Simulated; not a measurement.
**C2H4BN: rigid scan of one bond length in Python**

A script is to give a rigid scan of one bond length; the system is C2H4BN.

Computed with an electronic-structure code, driven from Python. Level of theory: B3LYP+D4/6-31G*.

**1. Starting point**

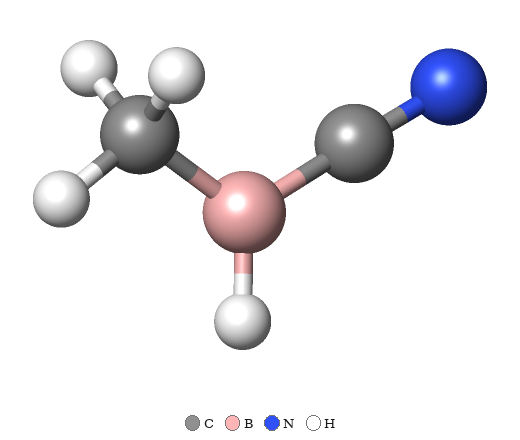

The starting structure, viewed from a chosen angle; carbon grey, boron pink, nitrogen blue, hydrogen white.

c2h4bn.xyz, read by the script:

```xyz
8

C    -0.67030    0.67110   -0.25170
B    -0.01550   -0.51900    0.44310
C     1.38350   -0.91530    0.03600
N     2.56700   -1.20810   -0.25100
H    -0.78740    0.52130   -1.37260
H    -1.73910    0.86440    0.15090
H    -0.10070    1.64000   -0.08050
H    -0.54520   -1.11150    1.27000
```

**2. The code**

Input file c2h4bn_scan.py:

```python
"""Potential curve of C2H4BN along one bond."""

import dft as az
import matplotlib.pyplot as plt
import numpy as np

params = {
    "basis": "6-31G*",
    "xc": "b3lyp",
    "dispersion": "d4",
}

c2h4bn = az.Crystal.molecule_from_extxyz("c2h4bn.xyz")

symbols = [site.symbol for site in c2h4bn.cartesian_sites]
start = np.array([site.position_ang for site in c2h4bn.cartesian_sites])
axis = (start[7] - start[1]) / np.linalg.norm(start[7] - start[1])
moving = [7]
lengths, energies = [1.009, 1.055, 1.101, 1.147, 1.193, 1.239, 1.285, 1.353], []
for length in lengths:
    xyz = start.copy()
    xyz[moving] += (length - np.linalg.norm(start[7] - start[1])) * axis
    point = az.Crystal.molecule()
    for symbol, place in zip(symbols, xyz):
        point = point.atom(symbol, place.tolist())
    calc = (
        point.calculation()
        .basis(gaussian=params["basis"])
        .functional(params["xc"], dispersion=params["dispersion"])
    )
    report = calc.run(threads=1).report
    energies.append(report["free_energy_ev"])
    print(f"r = {length:6.3f} A  E = {energies[-1]:.5f} eV  <S^2> = {abs(report['mean_field']['state']['spin_squared']):.3f}")

# quartic fit about the minimum
fit = np.polynomial.Polynomial.fit(lengths, np.array(energies) - min(energies), 4).convert()
roots = [r.real for r in fit.deriv().roots() if abs(r.imag) < 1e-9 and fit.deriv(2)(r.real) > 0]
r_e = min(roots, key=lambda r: abs(r - lengths[int(np.argmin(energies))]))
print(f"minimum of the fit at {r_e:.4f} A, force constant {fit.deriv(2)(r_e):.2f} eV/A^2")
plt.figure(figsize=(4.5, 3))
plt.plot(lengths, np.array(energies) - min(energies), "o-")
plt.xlabel("bond length (A)")
plt.ylabel("E - E(min) (eV)")
plt.tight_layout()
plt.savefig("scan.png", dpi=100)
```

**3. What the engine is handed**

The engine receives this input (first run):

```yaml
crystal:
  periodic: [false, false, false]
  atoms:
    - { symbol: C, position_ang: [-0.6703, 0.6711, -0.2517] }
    - { symbol: B, position_ang: [-0.0155, -0.519, 0.4431] }
    - { symbol: C, position_ang: [1.3835, -0.9153, 0.036] }
    - { symbol: "N", position_ang: [2.567, -1.2081, -0.251] }
    - { symbol: H, position_ang: [-0.7874, 0.5213, -1.3726] }
    - { symbol: H, position_ang: [-1.7391, 0.8644, 0.1509] }
    - { symbol: H, position_ang: [-0.1007, 1.64, -0.0805] }
    - { symbol: H, position_ang: [-0.4815064185580661, -1.0402550556836967, 1.1705697139997449] }
basis:
  gaussian:
    orbitals: "6-31G*"
hamiltonian:
  xc: b3lyp
  dispersion: d4
```

**4. Launch**

Started as:

```bash
$ python c2h4bn_scan.py
```

The program printed:

```text
r =  1.009 A  E = -4304.18762 eV  <S^2> = 0.000
r =  1.055 A  E = -4304.46578 eV  <S^2> = 0.000
r =  1.101 A  E = -4304.64138 eV  <S^2> = 0.000
r =  1.147 A  E = -4304.73502 eV  <S^2> = 0.000
r =  1.193 A  E = -4304.76335 eV  <S^2> = 0.000
r =  1.239 A  E = -4304.73984 eV  <S^2> = 0.000
r =  1.285 A  E = -4304.67549 eV  <S^2> = 0.000
r =  1.353 A  E = -4304.52475 eV  <S^2> = 0.000
minimum of the fit at 1.1931 A, force constant 24.27 eV/A^2
```

Wall time 6 s (1 thread of Intel Xeon 6975P-C (Granite Rapids), shared host); peak memory 0.24 GiB.

**5. What changed from run to run**

The engine's inputs for some of the other runs:

Run 5, against run 1:

```diff
@@ -11 +11 @@
-    - { symbol: H, position_ang: [-0.4815064185580661, -1.0402550556836967, 1.1705697139997449] }
+    - { symbol: H, position_ang: [-0.5664867763525996, -1.1353104870472253, 1.30323019702844] }
```

Run 6, against run 1:

```diff
@@ -11 +11 @@
-    - { symbol: H, position_ang: [-0.4815064185580661, -1.0402550556836967, 1.1705697139997449] }
+    - { symbol: H, position_ang: [-0.5877318658012329, -1.1590743448881073, 1.3363953177856136] }
```

Run 8, against run 1:

```diff
@@ -11 +11 @@
-    - { symbol: H, position_ang: [-0.4815064185580661, -1.0402550556836967, 1.1705697139997449] }
+    - { symbol: H, position_ang: [-0.6403827396521937, -1.217967383885076, 1.4185871387925222] }
```

**6. The engine's runs**

From the records of these 8 runs:

```
run  distance (Å)  energy from run 5 (eV)  SCF cycles  CPU time (s)
  1          1.01                  0.5757          16          0.63
  2          1.05                  0.2976          16          0.63
  3          1.10                  0.1220          16          0.62
  4          1.15                  0.0283          16          0.62
  5          1.19                  0.0000          16          0.63
  6          1.24                  0.0235          16          0.63
  7          1.28                  0.0879          16          0.63
  8          1.35                  0.2386          16          0.68
```

**7. Summary of results**

```
                        quantity     value
bond length at the fit's minimum  1.1931 Å
                   runs compared         8
                 range of energy  0.576 eV
      lowest point, distance (Å)      1.19
```

What this shows: The curve has its lowest point inside the range, at 1.19. The ends stand 0.576 and 0.239 eV above it. The distance scanned is the script's pair 1, 7. Notes:
- The rest of the molecule is held rigid at a force-field or estimated start geometry, and the basis set is modest; single-reference methods fail as a bond breaks.
- b3lyp holds the VWN-RPA fit, as in Gaussian; the form of ORCA and Turbomole is b3lyp5.
- The orbitals are restricted, so S² is zero by construction.
